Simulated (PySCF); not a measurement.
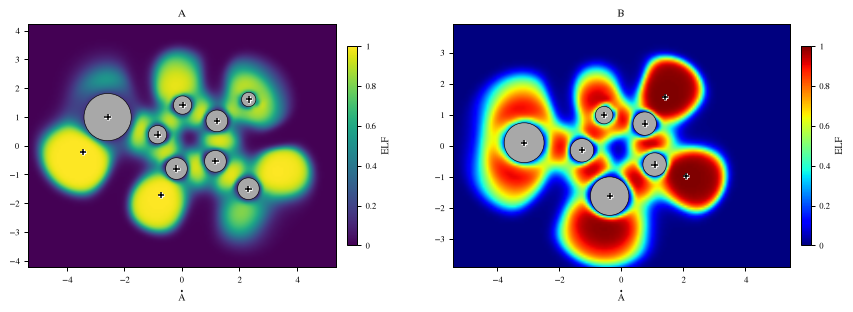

The electron localisation function of 2 systems, each on a plane through atoms (crosses mark nuclei in the plane; grey discs cover the cores).

All numbers below come from wB97X-D/def2-SVPD, SCF density, gas phase (PySCF).

System 1: C$_{4}$H$_{7}$FGeN$_{2}$ (SMILES Cc1c[n]([GeH3])nc1F), the plane of atoms N4, N6 and C7. Geometry: GFN2-xTB.

```xyz
15

C    -2.5409    0.2509    0.5934
C    -1.1497   -0.0100    0.1317
C     0.0457    0.4706    0.6182
N     1.0488   -0.0401   -0.1265
Ge    2.8816    0.0856   -0.2379
N     0.5649   -0.8387   -1.0922
C    -0.7392   -0.8223   -0.9408
F    -1.5391   -1.5266   -1.7389
H    -3.2145   -0.4938    0.1766
H    -2.8729    1.2362    0.2663
H    -2.5967    0.2166    1.6797
H     0.2511    1.1319    1.4379
H     3.3636   -1.3186   -0.2911
H     3.3139    0.8243    0.9890
H     3.1788    0.8421   -1.4873
```

System 2: C$_{3}$H$_{2}$BrOP (SMILES Brc1occp1), the molecular plane. Geometry: GFN2-xTB.

| atom | x (Å) | y (Å) | z (Å) |
| --- | --- | --- | --- |
| Br | 3.0919 | 0.0391 | 0.4964 |
| C | 1.2443 | 0.2026 | 0.1930 |
| O | 0.5749 | -0.9555 | 0.1861 |
| C | -0.7242 | -0.7387 | -0.0345 |
| C | -1.0773 | 0.5589 | -0.1990 |
| P | 0.3228 | 1.6323 | -0.0712 |
| H | -1.3417 | -1.6185 | -0.0568 |
| H | -2.0817 | 0.8893 | -0.3832 |

**Which map belongs to which system?**

Panel A is system 1, C$_{4}$H$_{7}$FGeN$_{2}$: the plane holds C, N, Ge, F and H. C–N (1.31 Å): the ELF peaks at about 0.90 between the atoms, as expected for a covalent bond. Panel B is system 2, C$_{3}$H$_{2}$BrOP: the plane holds Br, C, O, P and H. C–O (1.34 Å): the ELF peaks at about 0.90 between the atoms, as expected for a shared but strongly polarised pair.

Cost: of two timed runs behind this (TDDFT wB97X-D/def2-SVPD; inputs of 8 to 15 atoms), the shorter took 69 s of wall time and the longer 3.2 min, on one thread (processor not recorded).
